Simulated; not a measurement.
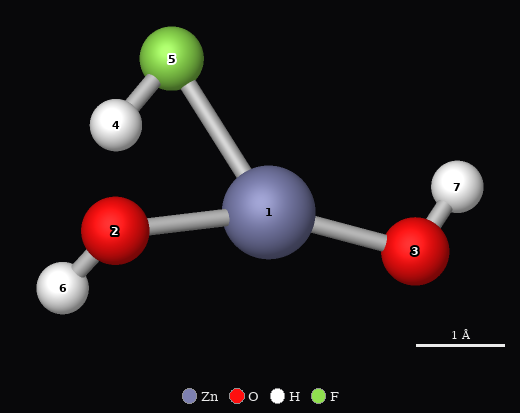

*The structure as given in the input (ball-and-stick view, seen at a tilt; atoms are numbered from 1 in the order of the input). Sticks mark near contacts.*

## Run report: ZnH3O2F, molecular dynamics (part 1 of 5)

The run: molecular dynamics of ZnH3O2F. Method and program: RKS B3LYP-D4/def2-SVP.

It belongs to a series of runs on one base structure; here: dynamics from the highest image of the converged band. Figures and captions count atoms from 1; the log counts them from 0 in places.

## The input
```yaml
crystal:
  periodic: [false, false, false]
  atoms:
    - { symbol: Zn, position_ang: [-0.13942, -0.10071, -0.46937] }
    - { symbol: O, position_ang: [0.060732, -0.997039, 1.192999] }
    - { symbol: O, position_ang: [-0.692336, 0.169299, -2.145064] }
    - { symbol: H, position_ang: [0.723766, 0.116835, 1.349765] }
    - { symbol: F, position_ang: [1.079156, 1.00468, 0.831347] }
    - { symbol: H, position_ang: [-0.701964, -1.178828, 1.755284] }
    - { symbol: H, position_ang: [-0.330035, 0.985762, -2.514861] }
basis:
  gaussian: { orbitals: def2-SVP }
hamiltonian:
  xc: b3lyp
  dispersion: d4
md:
  timestep: 0.5
  n_steps: 200
  ensemble: nve
  temperature: 100.0
  initial_velocities: maxwell_boltzmann
  seed: 11126
```

Command:
```bash
dft run input.yaml --threads 2 --pin off --max-ram 3072MiB --backend cpu --events-out ev --progress --plain --runs-dir out
```

## Output
```
Engine: dft, x86_64-unknown-linux-gnu
Functional definition: B3LYP
  parameter a0 = 0.2
  parameter ax = 0.72
  parameter ac = 0.81
  exchange = (1 - a0 - ax)*slater_x + ax*b88_x + a0*exact_x
  correlation = (1 - ac)*vwn_rpa_c + ac*lyp_c
907 factors; integrals over basis functions are off by at most 3.1e-4 eV
mean field evaluation 1: about -55257.9258 eV, gradient 8.4e1 eV
mean field evaluation 2: about -55215.0533 eV, gradient 1.7e2 eV
mean field evaluation 4: about -55269.4014 eV, gradient 1.1e1 eV
mean field evaluation 8: about -55269.6519 eV, gradient 2.6e-1 eV
mean field evaluation 16: about -55269.6521 eV, gradient 1.8e-5 eV
mean field -55269.65210468 eV, -2031.1222517311 hartree, gradient 1.8e-5 eV, S^2 0.000000; 0 other end points of the search recorded, 0 dependent functions left out
the calculation of the forces begins
reference -55269.65233507 eV, -2031.1222601978 hartree; 29, 29 occupied and 59, 59 virtual orbitals, 907 factors
md step     0: t =     0.00 fs  T =   100.0 K  F+E_penalty+E_count = -55269.79060228 eV  E_kin = 0.064630 eV  conserved = -55269.72597228 eV  (27 SCF iters)
these checks for a lower state are left out or cut short: starts, cluster_reference, orbital_swaps, neighbouring_geometries, increment
907 factors; integrals over basis functions are off by at most 3.1e-4 eV
mean field -55269.64964888 eV, -2031.1221614822 hartree, gradient 1.8e-5 eV, S^2 0.000000; 0 other end points of the search recorded, 0 dependent functions left out
the calculation of the forces begins
reference -55269.64987948 eV, -2031.1221699566 hartree; 29, 29 occupied and 59, 59 virtual orbitals, 907 factors
md step     1: t =     0.50 fs  T =    96.3 K  F+E_penalty+E_count = -55269.78811618 eV  E_kin = 0.062228 eV  conserved = -55269.72588838 eV  (32 SCF iters)
[... from here on the SCF iterations and repeated set-up lines of each step are left out, up to the last step ...]
md step     2: t =     1.00 fs  T =    86.2 K  F+E_penalty+E_count = -55269.78140328 eV  E_kin = 0.055712 eV  conserved = -55269.72569113 eV  (31 SCF iters)
md step     3: t =     1.50 fs  T =    74.3 K  F+E_penalty+E_count = -55269.77349810 eV  E_kin = 0.048020 eV  conserved = -55269.72547821 eV  (25 SCF iters)
md step     4: t =     2.00 fs  T =    65.5 K  F+E_penalty+E_count = -55269.76770459 eV  E_kin = 0.042359 eV  conserved = -55269.72534527 eV  (25 SCF iters)
md step     5: t =     2.50 fs  T =    63.0 K  F+E_penalty+E_count = -55269.76609023 eV  E_kin = 0.040742 eV  conserved = -55269.72534840 eV  (25 SCF iters)
md step     6: t =     3.00 fs  T =    66.7 K  F+E_penalty+E_count = -55269.76861197 eV  E_kin = 0.043131 eV  conserved = -55269.72548117 eV  (25 SCF iters)
md step     7: t =     3.50 fs  T =    73.5 K  F+E_penalty+E_count = -55269.77320620 eV  E_kin = 0.047524 eV  conserved = -55269.72568178 eV  (25 SCF iters)
md step     8: t =     4.00 fs  T =    78.8 K  F+E_penalty+E_count = -55269.77676015 eV  E_kin = 0.050902 eV  conserved = -55269.72585786 eV  (26 SCF iters)
md step     9: t =     4.50 fs  T =    78.4 K  F+E_penalty+E_count = -55269.77656720 eV  E_kin = 0.050645 eV  conserved = -55269.72592199 eV  (33 SCF iters)
md step    10: t =     5.00 fs  T =    71.0 K  F+E_penalty+E_count = -55269.77169324 eV  E_kin = 0.045864 eV  conserved = -55269.72582943 eV  (32 SCF iters)
md step    11: t =     5.50 fs  T =    58.8 K  F+E_penalty+E_count = -55269.76364014 eV  E_kin = 0.038028 eV  conserved = -55269.72561173 eV  (26 SCF iters)
md step    12: t =     6.00 fs  T =    47.1 K  F+E_penalty+E_count = -55269.75581041 eV  E_kin = 0.030431 eV  conserved = -55269.72537980 eV  (25 SCF iters)
md step    13: t =     6.50 fs  T =    41.0 K  F+E_penalty+E_count = -55269.75177903 eV  E_kin = 0.026509 eV  conserved = -55269.72527031 eV  (25 SCF iters)
md step    14: t =     7.00 fs  T =    43.1 K  F+E_penalty+E_count = -55269.75322047 eV  E_kin = 0.027867 eV  conserved = -55269.72535378 eV  (25 SCF iters)
md step    15: t =     7.50 fs  T =    51.5 K  F+E_penalty+E_count = -55269.75885366 eV  E_kin = 0.033274 eV  conserved = -55269.72557979 eV  (24 SCF iters)
md step    16: t =     8.00 fs  T =    60.9 K  F+E_penalty+E_count = -55269.76519954 eV  E_kin = 0.039386 eV  conserved = -55269.72581377 eV  (25 SCF iters)
md step    17: t =     8.50 fs  T =    66.0 K  F+E_penalty+E_count = -55269.76861611 eV  E_kin = 0.042686 eV  conserved = -55269.72592982 eV  (32 SCF iters)
md step    18: t =     9.00 fs  T =    64.0 K  F+E_penalty+E_count = -55269.76724135 eV  E_kin = 0.041362 eV  conserved = -55269.72587960 eV  (32 SCF iters)
md step    19: t =     9.50 fs  T =    55.8 K  F+E_penalty+E_count = -55269.76178187 eV  E_kin = 0.036081 eV  conserved = -55269.72570074 eV  (28 SCF iters)
md step    20: t =    10.00 fs  T =    45.6 K  F+E_penalty+E_count = -55269.75496613 eV  E_kin = 0.029482 eV  conserved = -55269.72548421 eV  (25 SCF iters)
md step    21: t =    10.50 fs  T =    38.4 K  F+E_penalty+E_count = -55269.75013857 eV  E_kin = 0.024809 eV  conserved = -55269.72532968 eV  (26 SCF iters)
md step    22: t =    11.00 fs  T =    37.7 K  F+E_penalty+E_count = -55269.74969612 eV  E_kin = 0.024391 eV  conserved = -55269.72530472 eV  (26 SCF iters)
md step    23: t =    11.50 fs  T =    44.2 K  F+E_penalty+E_count = -55269.75401864 eV  E_kin = 0.028598 eV  conserved = -55269.72542032 eV  (26 SCF iters)
md step    24: t =    12.00 fs  T =    55.2 K  F+E_penalty+E_count = -55269.76130514 eV  E_kin = 0.035680 eV  conserved = -55269.72562515 eV  (25 SCF iters)
md step    25: t =    12.50 fs  T =    65.8 K  F+E_penalty+E_count = -55269.76837664 eV  E_kin = 0.042549 eV  conserved = -55269.72582774 eV  (32 SCF iters)
md step    26: t =    13.00 fs  T =    71.5 K  F+E_penalty+E_count = -55269.77211626 eV  E_kin = 0.046185 eV  conserved = -55269.72593165 eV  (32 SCF iters)
md step    27: t =    13.50 fs  T =    69.8 K  F+E_penalty+E_count = -55269.77097367 eV  E_kin = 0.045096 eV  conserved = -55269.72587747 eV  (32 SCF iters)
md step    28: t =    14.00 fs  T =    62.2 K  F+E_penalty+E_count = -55269.76586139 eV  E_kin = 0.040181 eV  conserved = -55269.72568065 eV  (32 SCF iters)
md step    29: t =    14.50 fs  T =    53.3 K  F+E_penalty+E_count = -55269.75987025 eV  E_kin = 0.034429 eV  conserved = -55269.72544165 eV  (32 SCF iters)
md step    30: t =    15.00 fs  T =    48.6 K  F+E_penalty+E_count = -55269.75669616 eV  E_kin = 0.031396 eV  conserved = -55269.72530046 eV  (25 SCF iters)
md step    31: t =    15.50 fs  T =    51.3 K  F+E_penalty+E_count = -55269.75850790 eV  E_kin = 0.033162 eV  conserved = -55269.72534607 eV  (26 SCF iters)
md step    32: t =    16.00 fs  T =    60.4 K  F+E_penalty+E_count = -55269.76460984 eV  E_kin = 0.039060 eV  conserved = -55269.72555033 eV  (26 SCF iters)
md step    33: t =    16.50 fs  T =    71.3 K  F+E_penalty+E_count = -55269.77186341 eV  E_kin = 0.046073 eV  conserved = -55269.72579016 eV  (33 SCF iters)
md step    34: t =    17.00 fs  T =    78.3 K  F+E_penalty+E_count = -55269.77655060 eV  E_kin = 0.050618 eV  conserved = -55269.72593305 eV  (31 SCF iters)
md step    35: t =    17.50 fs  T =    78.1 K  F+E_penalty+E_count = -55269.77639998 eV  E_kin = 0.050485 eV  conserved = -55269.72591530 eV  (32 SCF iters)
md step    36: t =    18.00 fs  T =    71.0 K  F+E_penalty+E_count = -55269.77161731 eV  E_kin = 0.045860 eV  conserved = -55269.72575762 eV  (32 SCF iters)
md step    37: t =    18.50 fs  T =    60.4 K  F+E_penalty+E_count = -55269.76460675 eV  E_kin = 0.039067 eV  conserved = -55269.72553942 eV  (33 SCF iters)
md step    38: t =    19.00 fs  T =    51.7 K  F+E_penalty+E_count = -55269.75874438 eV  E_kin = 0.033385 eV  conserved = -55269.72535919 eV  (26 SCF iters)
md step    39: t =    19.50 fs  T =    48.8 K  F+E_penalty+E_count = -55269.75683301 eV  E_kin = 0.031538 eV  conserved = -55269.72529505 eV  (28 SCF iters)
md step    40: t =    20.00 fs  T =    53.4 K  F+E_penalty+E_count = -55269.75987182 eV  E_kin = 0.034497 eV  conserved = -55269.72537441 eV  (24 SCF iters)
md step    41: t =    20.50 fs  T =    63.5 K  F+E_penalty+E_count = -55269.76662715 eV  E_kin = 0.041065 eV  conserved = -55269.72556202 eV  (26 SCF iters)
md step    42: t =    21.00 fs  T =    74.9 K  F+E_penalty+E_count = -55269.77418929 eV  E_kin = 0.048416 eV  conserved = -55269.72577312 eV  (25 SCF iters)
md step    43: t =    21.50 fs  T =    82.6 K  F+E_penalty+E_count = -55269.77930659 eV  E_kin = 0.053400 eV  conserved = -55269.72590683 eV  (32 SCF iters)
md step    44: t =    22.00 fs  T =    83.7 K  F+E_penalty+E_count = -55269.77995957 eV  E_kin = 0.054069 eV  conserved = -55269.72589015 eV  (32 SCF iters)
md step    45: t =    22.50 fs  T =    78.5 K  F+E_penalty+E_count = -55269.77647480 eV  E_kin = 0.050755 eV  conserved = -55269.72571976 eV  (33 SCF iters)
md step    46: t =    23.00 fs  T =    71.3 K  F+E_penalty+E_count = -55269.77153447 eV  E_kin = 0.046054 eV  conserved = -55269.72548012 eV  (26 SCF iters)
md step    47: t =    23.50 fs  T =    67.4 K  F+E_penalty+E_count = -55269.76884392 eV  E_kin = 0.043534 eV  conserved = -55269.72530949 eV  (25 SCF iters)
md step    48: t =    24.00 fs  T =    70.7 K  F+E_penalty+E_count = -55269.77102049 eV  E_kin = 0.045706 eV  conserved = -55269.72531405 eV  (23 SCF iters)
md step    49: t =    24.50 fs  T =    81.2 K  F+E_penalty+E_count = -55269.77799303 eV  E_kin = 0.052501 eV  conserved = -55269.72549185 eV  (25 SCF iters)
md step    50: t =    25.00 fs  T =    94.8 K  F+E_penalty+E_count = -55269.78702937 eV  E_kin = 0.061294 eV  conserved = -55269.72573514 eV  (25 SCF iters)
md step    51: t =    25.50 fs  T =   105.9 K  F+E_penalty+E_count = -55269.79435359 eV  E_kin = 0.068444 eV  conserved = -55269.72590961 eV  (26 SCF iters)
md step    52: t =    26.00 fs  T =   110.3 K  F+E_penalty+E_count = -55269.79720605 eV  E_kin = 0.071272 eV  conserved = -55269.72593438 eV  (32 SCF iters)
md step    53: t =    26.50 fs  T =   107.3 K  F+E_penalty+E_count = -55269.79512788 eV  E_kin = 0.069317 eV  conserved = -55269.72581041 eV  (32 SCF iters)
md step    54: t =    27.00 fs  T =    99.6 K  F+E_penalty+E_count = -55269.78998560 eV  E_kin = 0.064382 eV  conserved = -55269.72560399 eV  (26 SCF iters)
md step    55: t =    27.50 fs  T =    92.2 K  F+E_penalty+E_count = -55269.78496624 eV  E_kin = 0.059558 eV  conserved = -55269.72540854 eV  (25 SCF iters)
md step    56: t =    28.00 fs  T =    89.4 K  F+E_penalty+E_count = -55269.78310681 eV  E_kin = 0.057798 eV  conserved = -55269.72530892 eV  (25 SCF iters)
md step    57: t =    28.50 fs  T =    93.8 K  F+E_penalty+E_count = -55269.78595684 eV  E_kin = 0.060608 eV  conserved = -55269.72534845 eV  (25 SCF iters)
md step    58: t =    29.00 fs  T =   104.3 K  F+E_penalty+E_count = -55269.79290008 eV  E_kin = 0.067390 eV  conserved = -55269.72551001 eV  (25 SCF iters)
md step    59: t =    29.50 fs  T =   117.1 K  F+E_penalty+E_count = -55269.80142882 eV  E_kin = 0.075708 eV  conserved = -55269.72572078 eV  (26 SCF iters)
md step    60: t =    30.00 fs  T =   127.5 K  F+E_penalty+E_count = -55269.80829141 eV  E_kin = 0.082411 eV  conserved = -55269.72588059 eV  (28 SCF iters)
md step    61: t =    30.50 fs  T =   131.8 K  F+E_penalty+E_count = -55269.81105934 eV  E_kin = 0.085155 eV  conserved = -55269.72590455 eV  (32 SCF iters)
md step    62: t =    31.00 fs  T =   129.5 K  F+E_penalty+E_count = -55269.80943292 eV  E_kin = 0.083665 eV  conserved = -55269.72576758 eV  (32 SCF iters)
md step    63: t =    31.50 fs  T =   123.9 K  F+E_penalty+E_count = -55269.80559184 eV  E_kin = 0.080060 eV  conserved = -55269.72553170 eV  (26 SCF iters)
md step    64: t =    32.00 fs  T =   120.5 K  F+E_penalty+E_count = -55269.80320257 eV  E_kin = 0.077875 eV  conserved = -55269.72532743 eV  (25 SCF iters)
md step    65: t =    32.50 fs  T =   124.0 K  F+E_penalty+E_count = -55269.80541256 eV  E_kin = 0.080134 eV  conserved = -55269.72527867 eV  (25 SCF iters)
md step    66: t =    33.00 fs  T =   135.5 K  F+E_penalty+E_count = -55269.81297856 eV  E_kin = 0.087562 eV  conserved = -55269.72541623 eV  (25 SCF iters)
md step    67: t =    33.50 fs  T =   151.9 K  F+E_penalty+E_count = -55269.82380217 eV  E_kin = 0.098146 eV  conserved = -55269.72565614 eV  (32 SCF iters)
md step    68: t =    34.00 fs  T =   167.6 K  F+E_penalty+E_count = -55269.83419212 eV  E_kin = 0.108330 eV  conserved = -55269.72586221 eV  (32 SCF iters)
md step    69: t =    34.50 fs  T =   177.9 K  F+E_penalty+E_count = -55269.84093850 eV  E_kin = 0.115005 eV  conserved = -55269.72593324 eV  (32 SCF iters)
md step    70: t =    35.00 fs  T =   181.1 K  F+E_penalty+E_count = -55269.84289916 eV  E_kin = 0.117052 eV  conserved = -55269.72584713 eV  (32 SCF iters)
md step    71: t =    35.50 fs  T =   179.1 K  F+E_penalty+E_count = -55269.84138436 eV  E_kin = 0.115731 eV  conserved = -55269.72565384 eV  (32 SCF iters)
md step    72: t =    36.00 fs  T =   176.3 K  F+E_penalty+E_count = -55269.83940365 eV  E_kin = 0.113961 eV  conserved = -55269.72544272 eV  (32 SCF iters)
md step    73: t =    36.50 fs  T =   177.9 K  F+E_penalty+E_count = -55269.84026424 eV  E_kin = 0.114958 eV  conserved = -55269.72530607 eV  (26 SCF iters)
md step    74: t =    37.00 fs  T =   186.9 K  F+E_penalty+E_count = -55269.84611296 eV  E_kin = 0.120808 eV  conserved = -55269.72530463 eV  (25 SCF iters)
md step    75: t =    37.50 fs  T =   203.5 K  F+E_penalty+E_count = -55269.85698279 eV  E_kin = 0.131541 eV  conserved = -55269.72544195 eV  (25 SCF iters)
md step    76: t =    38.00 fs  T =   224.5 K  F+E_penalty+E_count = -55269.87074533 eV  E_kin = 0.145085 eV  conserved = -55269.72565986 eV  (26 SCF iters)
md step    77: t =    38.50 fs  T =   244.7 K  F+E_penalty+E_count = -55269.88403318 eV  E_kin = 0.158174 eV  conserved = -55269.72585907 eV  (32 SCF iters)
md step    78: t =    39.00 fs  T =   259.7 K  F+E_penalty+E_count = -55269.89378843 eV  E_kin = 0.167846 eV  conserved = -55269.72594242 eV  (32 SCF iters)
md step    79: t =    39.50 fs  T =   267.5 K  F+E_penalty+E_count = -55269.89876682 eV  E_kin = 0.172904 eV  conserved = -55269.72586279 eV  (32 SCF iters)
md step    80: t =    40.00 fs  T =   270.1 K  F+E_penalty+E_count = -55269.90023760 eV  E_kin = 0.174579 eV  conserved = -55269.72565875 eV  (28 SCF iters)
md step    81: t =    40.50 fs  T =   272.2 K  F+E_penalty+E_count = -55269.90135481 eV  E_kin = 0.175907 eV  conserved = -55269.72544785 eV  (24 SCF iters)
md step    82: t =    41.00 fs  T =   278.5 K  F+E_penalty+E_count = -55269.90535257 eV  E_kin = 0.179993 eV  conserved = -55269.72535962 eV  (26 SCF iters)
md step    83: t =    41.50 fs  T =   291.1 K  F+E_penalty+E_count = -55269.91358700 eV  E_kin = 0.188140 eV  conserved = -55269.72544664 eV  (25 SCF iters)
md step    84: t =    42.00 fs  T =   308.1 K  F+E_penalty+E_count = -55269.92474122 eV  E_kin = 0.199093 eV  conserved = -55269.72564807 eV  (25 SCF iters)
md step    85: t =    42.50 fs  T =   324.8 K  F+E_penalty+E_count = -55269.93572616 eV  E_kin = 0.209887 eV  conserved = -55269.72583959 eV  (32 SCF iters)
md step    86: t =    43.00 fs  T =   336.8 K  F+E_penalty+E_count = -55269.94356137 eV  E_kin = 0.217643 eV  conserved = -55269.72591801 eV  (32 SCF iters)
md step    87: t =    43.50 fs  T =   342.1 K  F+E_penalty+E_count = -55269.94698007 eV  E_kin = 0.221128 eV  conserved = -55269.72585175 eV  (31 SCF iters)
md step    88: t =    44.00 fs  T =   342.4 K  F+E_penalty+E_count = -55269.94696394 eV  E_kin = 0.221285 eV  conserved = -55269.72567872 eV  (33 SCF iters)
md step    89: t =    44.50 fs  T =   341.5 K  F+E_penalty+E_count = -55269.94618251 eV  E_kin = 0.220704 eV  conserved = -55269.72547832 eV  (26 SCF iters)
md step    90: t =    45.00 fs  T =   344.1 K  F+E_penalty+E_count = -55269.94775574 eV  E_kin = 0.222417 eV  conserved = -55269.72533826 eV  (25 SCF iters)
md step    91: t =    45.50 fs  T =   353.6 K  F+E_penalty+E_count = -55269.95387005 eV  E_kin = 0.228547 eV  conserved = -55269.72532330 eV  (26 SCF iters)
md step    92: t =    46.00 fs  T =   370.3 K  F+E_penalty+E_count = -55269.96476241 eV  E_kin = 0.239314 eV  conserved = -55269.72544840 eV  (25 SCF iters, 3 dispersion substeps)
md step    93: t =    46.50 fs  T =   391.2 K  F+E_penalty+E_count = -55269.97849484 eV  E_kin = 0.252827 eV  conserved = -55269.72566765 eV  (32 SCF iters, 3 dispersion substeps)
md step    94: t =    47.00 fs  T =   411.3 K  F+E_penalty+E_count = -55269.99168488 eV  E_kin = 0.265797 eV  conserved = -55269.72588823 eV  (32 SCF iters, 3 dispersion substeps)
md step    95: t =    47.50 fs  T =   425.4 K  F+E_penalty+E_count = -55270.00096599 eV  E_kin = 0.274960 eV  conserved = -55269.72600633 eV  (32 SCF iters, 3 dispersion substeps)
md step    96: t =    48.00 fs  T =   431.1 K  F+E_penalty+E_count = -55270.00459709 eV  E_kin = 0.278642 eV  conserved = -55269.72595502 eV  (32 SCF iters, 3 dispersion substeps)
md step    97: t =    48.50 fs  T =   429.7 K  F+E_penalty+E_count = -55270.00346354 eV  E_kin = 0.277715 eV  conserved = -55269.72574825 eV  (32 SCF iters, 3 dispersion substeps)
md step    98: t =    49.00 fs  T =   426.0 K  F+E_penalty+E_count = -55270.00081967 eV  E_kin = 0.275329 eV  conserved = -55269.72549043 eV  (32 SCF iters, 3 dispersion substeps)
md step    99: t =    49.50 fs  T =   426.0 K  F+E_penalty+E_count = -55270.00065778 eV  E_kin = 0.275328 eV  conserved = -55269.72532932 eV  (25 SCF iters, 3 dispersion substeps)
md step   100: t =    50.00 fs  T =   433.4 K  F+E_penalty+E_count = -55270.00545977 eV  E_kin = 0.280097 eV  conserved = -55269.72536259 eV  (28 SCF iters, 3 dispersion substeps)
md step   101: t =    50.50 fs  T =   447.4 K  F+E_penalty+E_count = -55270.01472221 eV  E_kin = 0.289152 eV  conserved = -55269.72557005 eV  (26 SCF iters, 3 dispersion substeps)
md step   102: t =    51.00 fs  T =   463.3 K  F+E_penalty+E_count = -55270.02525536 eV  E_kin = 0.299424 eV  conserved = -55269.72583100 eV  (33 SCF iters, 3 dispersion substeps)
md step   103: t =    51.50 fs  T =   475.0 K  F+E_penalty+E_count = -55270.03300175 eV  E_kin = 0.306992 eV  conserved = -55269.72601008 eV  (32 SCF iters, 3 dispersion substeps)
md step   104: t =    52.00 fs  T =   478.3 K  F+E_penalty+E_count = -55270.03512596 eV  E_kin = 0.309094 eV  conserved = -55269.72603193 eV  (32 SCF iters, 3 dispersion substeps)
md step   105: t =    52.50 fs  T =   472.4 K  F+E_penalty+E_count = -55270.03122527 eV  E_kin = 0.305324 eV  conserved = -55269.72590101 eV  (32 SCF iters, 3 dispersion substeps)
md step   106: t =    53.00 fs  T =   460.5 K  F+E_penalty+E_count = -55270.02329254 eV  E_kin = 0.297609 eV  conserved = -55269.72568363 eV  (32 SCF iters, 3 dispersion substeps)
md step   107: t =    53.50 fs  T =   447.5 K  F+E_penalty+E_count = -55270.01470217 eV  E_kin = 0.289230 eV  conserved = -55269.72547243 eV  (26 SCF iters, 3 dispersion substeps)
md step   108: t =    54.00 fs  T =   438.5 K  F+E_penalty+E_count = -55270.00875216 eV  E_kin = 0.283399 eV  conserved = -55269.72535305 eV  (24 SCF iters, 3 dispersion substeps)
md step   109: t =    54.50 fs  T =   436.2 K  F+E_penalty+E_count = -55270.00731136 eV  E_kin = 0.281938 eV  conserved = -55269.72537346 eV  (24 SCF iters, 3 dispersion substeps)
md step   110: t =    55.00 fs  T =   440.3 K  F+E_penalty+E_count = -55270.01007086 eV  E_kin = 0.284548 eV  conserved = -55269.72552284 eV  (26 SCF iters, 3 dispersion substeps)
md step   111: t =    55.50 fs  T =   447.1 K  F+E_penalty+E_count = -55270.01472208 eV  E_kin = 0.288989 eV  conserved = -55269.72573345 eV  (32 SCF iters, 3 dispersion substeps)
md step   112: t =    56.00 fs  T =   452.0 K  F+E_penalty+E_count = -55270.01803201 eV  E_kin = 0.292127 eV  conserved = -55269.72590542 eV  (32 SCF iters, 3 dispersion substeps)
md step   113: t =    56.50 fs  T =   450.9 K  F+E_penalty+E_count = -55270.01739794 eV  E_kin = 0.291446 eV  conserved = -55269.72595180 eV  (31 SCF iters, 3 dispersion substeps)
```

Run time: the B3LYP-D4/def2-SVP dynamics run behind this (7 atoms in its input) took 4 min of wall time on 2 threads of Intel Xeon 6975P-C (Granite Rapids), with a peak memory of 0.2 GiB. The host was shared, so the time is rough. The program was a development build.
